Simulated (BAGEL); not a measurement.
**One shape, several levels: triplet C2H7B**

Wanted: a comparison of 4 runs (UHF/3-21G, ROHF/6-31G*, ROHF/cc-pVDZ, UHF/cc-pVDZ) of triplet C2H7B. 

The results are computed with BAGEL 1.2.2.

**1. The molecule**

C2H7B: 10 atoms, total charge 0, spin state triplet. SMILES of the parent species: `BCC`. The shape is that of a PBE0-D4/def2-TZVP optimisation. This is one conformer, not always the lowest. That shape belongs to the parent species and isn't relaxed for this state.

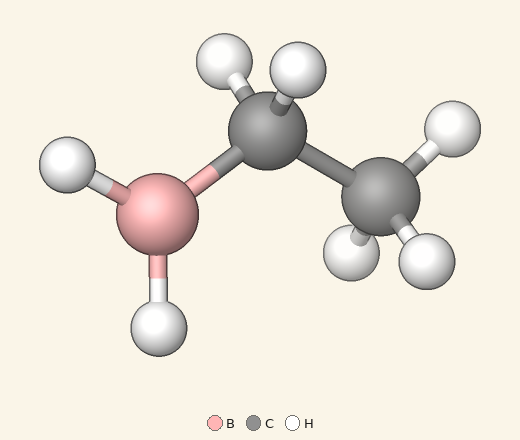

Viewed from a chosen angle; boron pink, carbon grey, hydrogen white.

**2. A single-point energy at UHF/3-21G (density fitting with qzvpp-jkfit) (run 1)**

File hf.json:

```json
{ "bagel": [

{
  "title": "molecule",
  "basis": "3-21g",
  "df_basis": "qzvpp-jkfit",
  "angstrom": true,
  "geometry": [
    { "atom": "B", "xyz": [   -0.923200,    0.854800,   -0.729500 ] },
    { "atom": "C", "xyz": [    0.421700,    0.293700,   -0.199000 ] },
    { "atom": "C", "xyz": [    0.384700,   -0.913600,    0.727600 ] },
    { "atom": "H", "xyz": [   -1.979600,    0.366600,   -0.436300 ] },
    { "atom": "H", "xyz": [   -0.919600,    1.807100,   -1.458300 ] },
    { "atom": "H", "xyz": [    0.950700,    1.138100,    0.271400 ] },
    { "atom": "H", "xyz": [    1.046800,    0.094100,   -1.084500 ] },
    { "atom": "H", "xyz": [    1.384300,   -1.226700,    1.039300 ] },
    { "atom": "H", "xyz": [   -0.190300,   -0.697600,    1.631400 ] },
    { "atom": "H", "xyz": [   -0.092300,   -1.767800,    0.240900 ] }
  ]
},
{ "title": "uhf", "nopen": 2 },
{ "title": "print", "file": "orbitals.molden", "orbitals": true }

]}
```

The run is started by

```bash
BAGEL_NUM_THREADS=1 BAGEL hf.json > hf.out
```

What it wrote:

```text
* using 1 threads per process

  ===============================================================
  ===============================================================

  *** Geometry ***

  { "atom" : "B", "xyz" : [     -1.744595,      1.615338,     -1.378555 ] },
  { "atom" : "C", "xyz" : [      0.796898,      0.555013,     -0.376055 ] },
  { "atom" : "C", "xyz" : [      0.726978,     -1.726454,      1.374965 ] },
[... 6 lines of this table left out ...]
  { "atom" : "H", "xyz" : [     -0.174422,     -3.340658,      0.455235 ] },

  Number of auxiliary basis functions:      351

  Since a DF basis is specified, we compute 2- and 3-index integrals:
    o Being stored without compression. Storage requirement is 0.005 GB

  Number of basis functions:       41
  Number of electrons      :       24

    * METHOD: MOLECULE                             0.08

  *** Open-shell HF ***

  === Nuclear Repulsion ===
    68.8192872393

      * DIIS with orbital gradients will be used.

  === UHF iteration (3-21g) ===
      0       -103.61172167          0.03646591           0.02
      1       -103.67364214          0.00856426           0.02
      2       -103.68125810          0.00411330           0.02
[... 29 lines of this table left out ...]
     32       -103.68581802          0.00000001           0.02
    * SCF iteration converged.

    * S^2 (UHF) is 2.0106

    * Permanent dipole moment:
           (   -1.173725,     0.659048,    -0.591175) a.u.

    * METHOD: UHF                                  0.62

    * METHOD: PRINT                                0.00

  ===============================================================
```

It took 0.86 s on 1 thread of Arm Neoverse V1, shared host.

**3. A single-point energy at ROHF/6-31G(d) (density fitting with qzvpp-jkfit, spherical functions) (run 2)**

File input.json:

```json
{ "bagel": [

{
  "title": "molecule",
  "basis": "6-31gs.json",
  "df_basis": "qzvpp-jkfit",
  "angstrom": true,
  "geometry": [
    { "atom": "B", "xyz": [   -0.923200,    0.854800,   -0.729500 ] },
    { "atom": "C", "xyz": [    0.421700,    0.293700,   -0.199000 ] },
    { "atom": "C", "xyz": [    0.384700,   -0.913600,    0.727600 ] },
    { "atom": "H", "xyz": [   -1.979600,    0.366600,   -0.436300 ] },
    { "atom": "H", "xyz": [   -0.919600,    1.807100,   -1.458300 ] },
    { "atom": "H", "xyz": [    0.950700,    1.138100,    0.271400 ] },
    { "atom": "H", "xyz": [    1.046800,    0.094100,   -1.084500 ] },
    { "atom": "H", "xyz": [    1.384300,   -1.226700,    1.039300 ] },
    { "atom": "H", "xyz": [   -0.190300,   -0.697600,    1.631400 ] },
    { "atom": "H", "xyz": [   -0.092300,   -1.767800,    0.240900 ] }
  ]
},
{
  "title": "rohf",
  "nopen": 2
},
{
  "title": "print",
  "file": "orbitals.molden",
  "orbitals": true
}

]}
```

The basis set 6-31G* is read from a file made from the Basis Set Exchange's data (not shown).

The run is started by

```bash
BAGEL_NUM_THREADS=1 BAGEL input.json > input.out
```

What it wrote:

```text
* using 1 threads per process

  ===============================================================
  ===============================================================

  *** Geometry ***

  { "atom" : "B", "xyz" : [     -1.744595,      1.615338,     -1.378555 ] },
  { "atom" : "C", "xyz" : [      0.796898,      0.555013,     -0.376055 ] },
  { "atom" : "C", "xyz" : [      0.726978,     -1.726454,      1.374965 ] },
[... 6 lines of this table left out ...]
  { "atom" : "H", "xyz" : [     -0.174422,     -3.340658,      0.455235 ] },

  Number of auxiliary basis functions:      351

  Since a DF basis is specified, we compute 2- and 3-index integrals:
    o Being stored without compression. Storage requirement is 0.009 GB

  Number of basis functions:       56
  Number of electrons      :       24

    * METHOD: MOLECULE                             0.10

  *** Open-shell HF ***

  === Nuclear Repulsion ===
    68.8192872393

      * DIIS with orbital gradients will be used.

  === ROHF iteration (6-31gs.json) ===
      0       -104.15764889          0.03455943           0.03
      1       -104.23925617          0.01106159           0.03
      2       -104.25049282          0.00527065           0.03
[... 26 lines of this table left out ...]
     29       -104.25470937          0.00000001           0.03
    * SCF iteration converged.

    * S^2 (ROHF) is 2.0000

    * Permanent dipole moment:
           (   -0.239309,     0.511154,    -0.407895) a.u.

    * METHOD: ROHF                                 0.94

    * METHOD: PRINT                                0.01

  ===============================================================
```

Wall time 1.2 s (1 thread of Arm Neoverse V1, shared host).

Run 3 isn't shown in full; the table further down has it.

**4. The energy at UHF/cc-pVDZ (density fitting with qzvpp-jkfit) (run 4)**

File hf.json:

```json
{ "bagel" : [

{
  "title" : "molecule",
  "basis" : "cc-pvdz.json",
  "df_basis" : "qzvpp-jkfit",
  "angstrom" : true,
  "geometry" : [
    { "atom" : "B", "xyz" : [      -0.923200,       0.854800,      -0.729500 ] },
    { "atom" : "C", "xyz" : [       0.421700,       0.293700,      -0.199000 ] },
    { "atom" : "C", "xyz" : [       0.384700,      -0.913600,       0.727600 ] },
    { "atom" : "H", "xyz" : [      -1.979600,       0.366600,      -0.436300 ] },
    { "atom" : "H", "xyz" : [      -0.919600,       1.807100,      -1.458300 ] },
    { "atom" : "H", "xyz" : [       0.950700,       1.138100,       0.271400 ] },
    { "atom" : "H", "xyz" : [       1.046800,       0.094100,      -1.084500 ] },
    { "atom" : "H", "xyz" : [       1.384300,      -1.226700,       1.039300 ] },
    { "atom" : "H", "xyz" : [      -0.190300,      -0.697600,       1.631400 ] },
    { "atom" : "H", "xyz" : [      -0.092300,      -1.767800,       0.240900 ] }
  ]
},

{ "title" : "uhf", "nopen" : 2 },

{ "title" : "print", "file" : "orbitals.molden", "orbitals" : true }

]}
```

The basis set cc-pVDZ is read from a file made from the Basis Set Exchange's data (not shown).

The run is started by

```bash
BAGEL_NUM_THREADS=1 BAGEL hf.json > hf.out
```

What it wrote:

```text
* using 1 threads per process

  ===============================================================
  ===============================================================

  *** Geometry ***

  { "atom" : "B", "xyz" : [     -1.744595,      1.615338,     -1.378555 ] },
  { "atom" : "C", "xyz" : [      0.796898,      0.555013,     -0.376055 ] },
  { "atom" : "C", "xyz" : [      0.726978,     -1.726454,      1.374965 ] },
[... 6 lines of this table left out ...]
  { "atom" : "H", "xyz" : [     -0.174422,     -3.340658,      0.455235 ] },

  Number of auxiliary basis functions:      351

  Since a DF basis is specified, we compute 2- and 3-index integrals:
    o Being stored without compression. Storage requirement is 0.017 GB

  Number of basis functions:       77
  Number of electrons      :       24

    * METHOD: MOLECULE                             0.13

  *** Open-shell HF ***

  === Nuclear Repulsion ===
    68.8192872393

      * DIIS with orbital gradients will be used.

  === UHF iteration (cc-pvdz.json) ===
      0       -104.12614939          0.03227508           0.04
      1       -104.24758115          0.01418728           0.04
      2       -104.26728046          0.00724827           0.04
[... 22 lines of this table left out ...]
     25       -104.27657699          0.00000001           0.04
    * SCF iteration converged.

    * S^2 (UHF) is 2.0106

    * Permanent dipole moment:
           (    0.238373,     0.319426,    -0.225033) a.u.

    * METHOD: UHF                                  1.21

    * METHOD: PRINT                                0.02

  ===============================================================
```

Run time: 1.5 s. Hardware: 1 thread of Arm Neoverse V1, shared host.

**5. The series**

```
run                                                                level  energy (Eh)  dipole moment (D)   ⟨S²⟩  wall time
  1                         UHF/3-21G (density fitting with qzvpp-jkfit)  -103.685818               3.74  2.011     0.86 s
  2  ROHF/6-31G* (density fitting with qzvpp-jkfit, spherical functions)  -104.254709               1.77  2.000      1.2 s
  3                      ROHF/cc-pVDZ (density fitting with qzvpp-jkfit)  -104.272759               1.26  2.000      1.4 s
  4                       UHF/cc-pVDZ (density fitting with qzvpp-jkfit)  -104.276577               1.16  2.011      1.5 s
```

**6. Outcome**

```
            quantity          value
 run 4: total energy  -104.27658 Eh
run 4: dipole moment         1.16 D
         run 4: ⟨S²⟩          2.011
```

**Reading.** The dipole moment runs from 1.16 D (UHF/cc-pVDZ) to 3.74 D (UHF/3-21G). All runs together took 5 s, the longest 1.5 s.
